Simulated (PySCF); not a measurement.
## Single-point calculation, with input and output: C₂H₃AlO

C₂H₃AlO, SMILES C#[C][AlH][OH], computed with RHF-CCSD(T), frozen core/def2-TZVPP, density fitting (PySCF 2.14.0).

The geometry is a minimum found at another level. The geometry comes from this level: PBE0-D4/def2-TZVP.

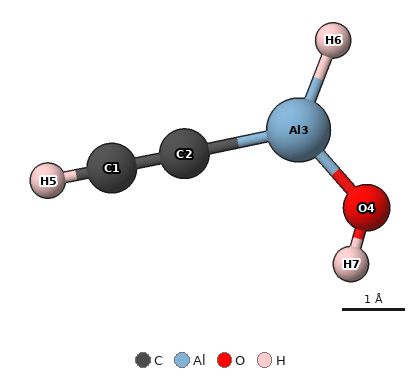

*The input geometry (ball-and-stick view, seen on its broad side; atoms are numbered from 1 in the order of the input). Sticks mark near contacts.*

## Input
```python
import json, numpy as np
from pyscf import gto, scf, dft, mp, cc
EV, BOHR = 27.211386245988, 0.529177210903
mol = gto.M(atom="""
C -1.491235 -1.416141 -0.683112
C -0.791788 -0.565736 -0.179869
Al 0.295762 0.778814 0.622395
O 1.910386 0.935161 0.146141
H -2.110248 -2.164577 -1.124833
H -0.239293 1.764097 1.719933
H 2.317213 0.377476 -0.515201
""", basis="def2-tzvpp", charge=0, spin=0, max_memory=4335, verbose=0)
def mean_field(mol, dm=None):
    mf = scf.RHF(mol).density_fit()
    mf.conv_tol = 1e-9
    mf.kernel(dm0=dm)
    if not mf.converged: mf = mf.newton().run(mf.mo_coeff, mf.mo_occ)
    assert mf.converged
    return mf
def d4(mol):
    return 0.0, np.zeros((7, 3))
def energy_and_gradient(mol, dm=None):
    mf = mean_field(mol, dm); e, g = d4(mol)
    return mf, (mf.e_tot + e) * EV, (mf.nuc_grad_method().kernel()[:7] + g) * EV / BOHR
out = {}
mf = mean_field(mol); frozen = 8
print(f"Hartree-Fock energy {mf.e_tot * EV:.6f} eV")
m2 = mp.MP2(mf, frozen=frozen or None).run()
out.update(reference=mf.e_tot * EV, same_spin=m2.e_corr_ss * EV, opposite_spin=m2.e_corr_os * EV, energy=m2.e_tot * EV, converged=True, frozen=frozen)
print(f"MP2 correlation {m2.e_corr * EV:.6f} eV")
c = cc.CCSD(mf, frozen=frozen or None); c.conv_tol = 1e-7; c.max_cycle = 80; eris = c.ao2mo(); c.kernel(eris=eris); t = c.ccsd_t(eris=eris)
t1 = c.t1 if isinstance(c.t1, tuple) else (c.t1, c.t1); t2 = c.t2 if isinstance(c.t2, tuple) else (c.t2,)
T1 = np.sqrt(sum((a**2).sum() for a in t1) / 2 / (mol.nelectron - 2 * frozen))
print(f"CCSD correlation {c.e_corr * EV:.6f} eV, (T) {t * EV:.6f} eV, T1 diagnostic {T1:.4f}")
out.update(ccsd=c.e_corr * EV, triples=t * EV, t1=T1, largest_double=max(abs(a).max() for a in t2 if a.size), energy=(c.e_tot + t) * EV, converged=bool(c.converged))
out['triplet_stable'] = bool(mf.stability(internal=False, external=True, return_status=True)[3])
out['s2'] = mf.spin_square()[0]; out['nelec'] = mol.nelec
print(f"Total energy {out['energy']:.6f} eV, <S^2> {out['s2']:.4f}")
json.dump(out, open("out.json", "w"), default=float)
```

Run on 2 threads of Arm Neoverse V1, 23 GiB of memory available, shared host.

Launch command:
```bash
OMP_NUM_THREADS=2 python run.py
```

## Output
```
Hartree-Fock energy -10730.689799 eV
MP2 correlation -16.738748 eV
CCSD correlation -17.270423 eV, (T) -0.769784 eV, T1 diagnostic 0.0135
Total energy -10748.730006 eV, <S^2> 0.0000
```

## Key numbers

- outcome: converged
- total energy: −10748.7300 eV
- mean-field energy: −10730.6898 eV
- CCSD correlation: −17.2704 eV
- (T) correction: −0.7698 eV
- T1 diagnostic: 0.014
- wall time: 5.7 min (CPU time 11 min)
- peak memory: 1.6 GiB
